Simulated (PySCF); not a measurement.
**C$_{4}$H$_{14}$Al$_{2}$S$_{2}$: density, localisation and related maps**

```xyz
22

Al    0.6037    1.2520   -0.7931
C     2.1138    1.1729   -2.0363
C    -0.4424    2.8231   -0.2874
S    -0.9859   -0.4270   -1.4189
Al   -0.6654   -1.2093    0.8241
C    -0.0718   -3.0738    0.7713
C    -2.1336   -0.4622    1.8757
S     1.2368    0.1801    1.2537
H     1.8243    1.5386   -3.0359
H     2.9488    1.8045   -1.6890
H     2.5086    0.1512   -2.1647
H    -0.9539    3.2587   -1.1618
H     0.2010    3.6079    0.1442
H    -1.2177    2.5890    0.4606
H    -0.0985   -1.2668   -1.9985
H    -0.8858   -3.7395    0.4376
H     0.2353   -3.4168    1.7738
H     0.7825   -3.2376    0.0936
H    -3.0867   -0.9630    1.6372
H    -1.9536   -0.5912    2.9560
H    -2.2761    0.6157    1.6938
H     2.1524   -0.6515    0.7068
```

Geometry: PBE0-D3(BJ)/def2-SVP.

The calculation used B3LYP/def2-SVPD, SCF density, gas phase (PySCF 2.14.0).

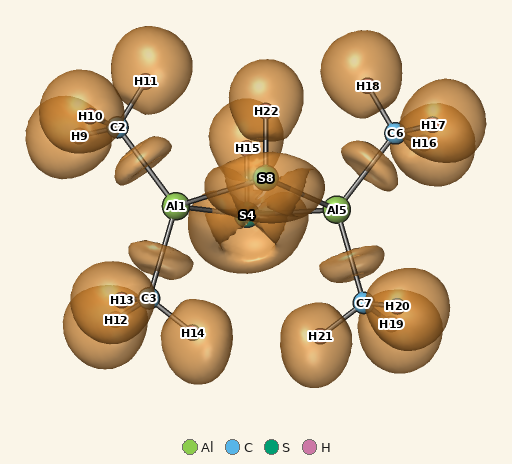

Figure 1. Isosurface of the electron localisation function at 0.85 (orange), seen at a tilt. Only the valence region is drawn (cores and ρ < 0.01 e/Å³ removed).

Question: Where are the electrons localised?

Answer: At this value the surface marks out four regions between bonded Al–C atoms (shared pairs), 14 regions around hydrogen nuclei and two regions on S in which the atom's valence shell and bonds are merged. Profiles from the grid: C–Al (1.95 Å): the ELF peaks at about 0.95 between the atoms: a shared but strongly polarised pair. Al–S (2.39 Å): the ELF peaks at about 0.95 in the valence shell of S, 1.0 Å from its nucleus, and is about 0.90 at the midpoint.

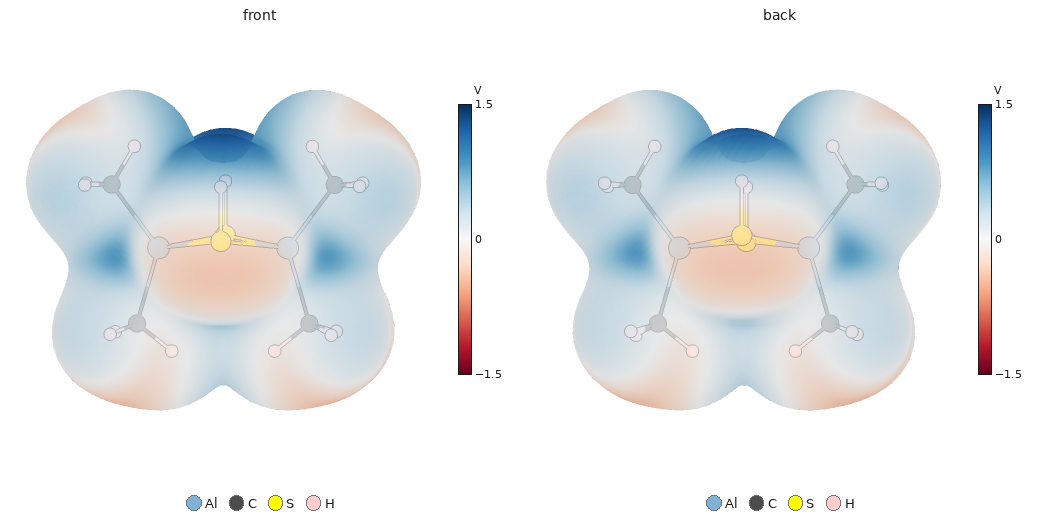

Figure 2. The molecular electrostatic potential painted on the density surface at 0.001 e/bohr³, seen from the front and from behind; red is negative and blue positive.

Question: Where is the surface potential most negative and most positive?

Answer: The most negative region (about −0.4 V) lies over C3, S4, C7 and S8, the most positive (about +1.3 V) over H15 and H22.

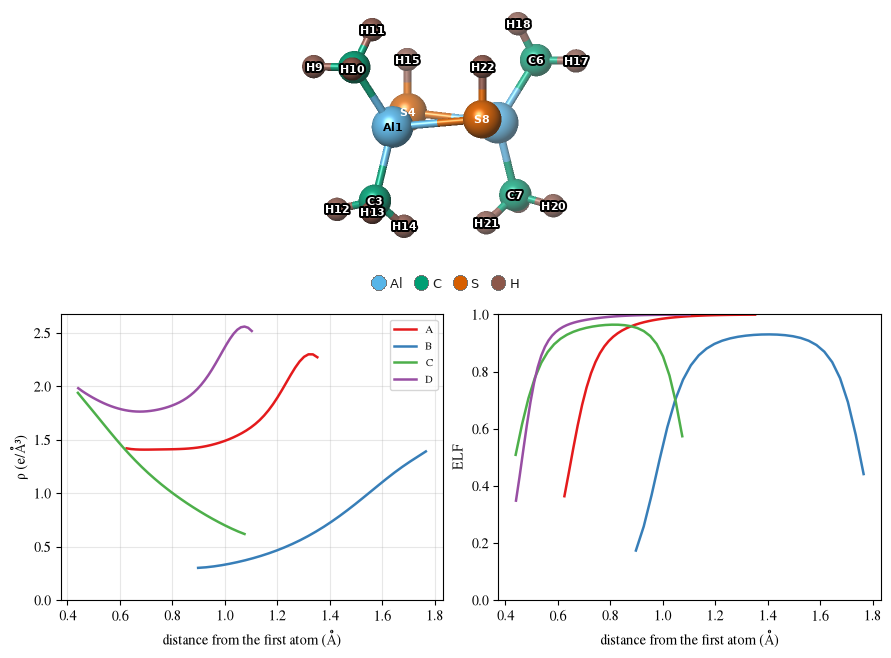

Figure 3. Electron density and electron localisation function along straight lines between neighbouring atoms. The curves leave out the atomic cores. The structure is drawn too.

Question: Which curve belongs to which contact (Al–S, C–Al, C–H and S–H)? The first atom named is at distance zero.

Answer: Curve A: S–H (1.35 Å): ρ is about 1.4 e/Å³ halfway; the ELF climbs to about 1 towards the hydrogen, as it does in any bond to H. Curve B: Al–S (2.39 Å): ρ at the midpoint is about 0.46 e/Å³; the ELF peaks at about 0.95 in the valence shell of S, 1.0 Å from its nucleus, and is about 0.90 at the midpoint. Curve C: C–Al (1.95 Å): the density is about 0.73 e/Å³ at the midpoint; the ELF peaks at about 0.95 between the atoms, as expected for a polar covalent bond. Curve D: C–H (1.10 Å): ρ at the midpoint is about 1.8 e/Å³; the ELF climbs to about 1 towards the hydrogen (an ordinary covalent bond to hydrogen).

Run time: the TDDFT B3LYP/def2-SVPD run behind this (22 atoms in its input) took 50 s on 2 threads of Intel Xeon 6975P-C, with a peak memory of 1.9 GiB. The host was shared with other jobs, which can slow a run.
